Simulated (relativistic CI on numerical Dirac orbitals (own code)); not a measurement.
**Run report: Pt²⁺, relativistic CI calculation**

Pt²⁺. Computed at this level: Dirac-Coulomb-Breit CI, KLI orbitals optimised for each configuration, model QED (radiative potential, 1s self-energy scaled to tabulated hydrogen-like ionisation energies), one configuration in a parametric crystal field (relativistic CI on numerical Dirac orbitals, in-house).

### The input
```
atom Pt  Z=78  charge=2  electrons=76
nucleus A=195  rms_radius_fm=5.4270
hamiltonian dirac-coulomb  breit=on  qed=on  c_scale=1
orbitals kli  potential=per-configuration
slater_scale 1
correlation none
mixing on
configurations
  [Xe] 4f14 5d8
end
crystal_field D3d 10Dq=31700 Dsigma=-550 Dtau=130
```

The program writes its results to a structured record and prints no log; tables and figures of this report are taken from that record.

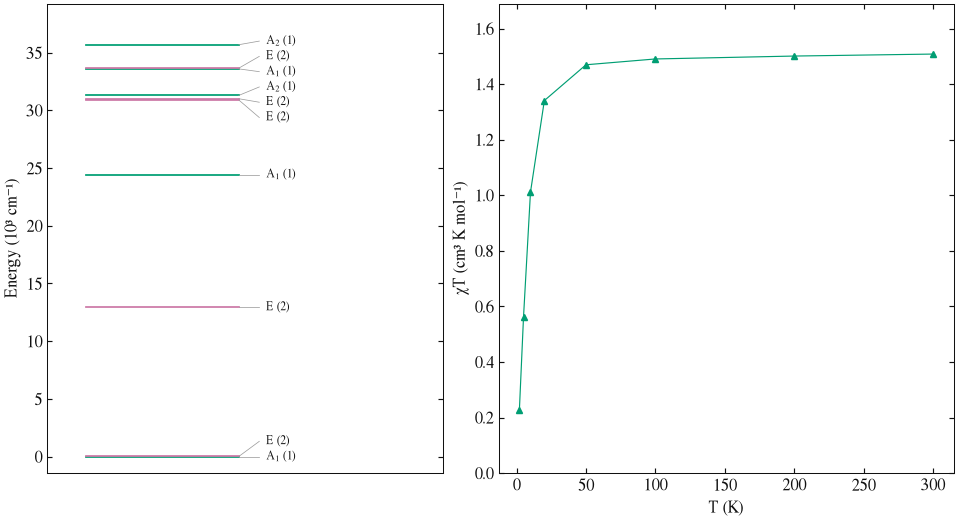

*Pt²⁺ (5d⁸) in a field of D3d symmetry with 10Dq = 31,700, Dσ = −550, Dτ = 130 cm⁻¹. Labels give the double-group representation and, in brackets, the degeneracy; the lowest 10 of 30 levels are drawn. One open-shell configuration in a parametric field without covalency; powder susceptibility by Van Vleck's formula.*

The ground level is A₁, a singlet, with total spin S = 1.00 (from expectation values). The next level lies at 19 cm⁻¹ (E). The field lowers the ground state by 33,100 cm⁻¹ against the free ion. χT is 0.226 cm³ K mol⁻¹ at 2 K, 1.47 at 50 K and 1.51 at 300 K, an effective moment of 3.47 μB at room temperature.

### Summary

- outcome: converged
- levels computed: 30
- hardware: 1 CPU thread, shared host

### Remarks

To bear in mind: the configuration is the one typed, which at low charge need not be the free ion's ground configuration.
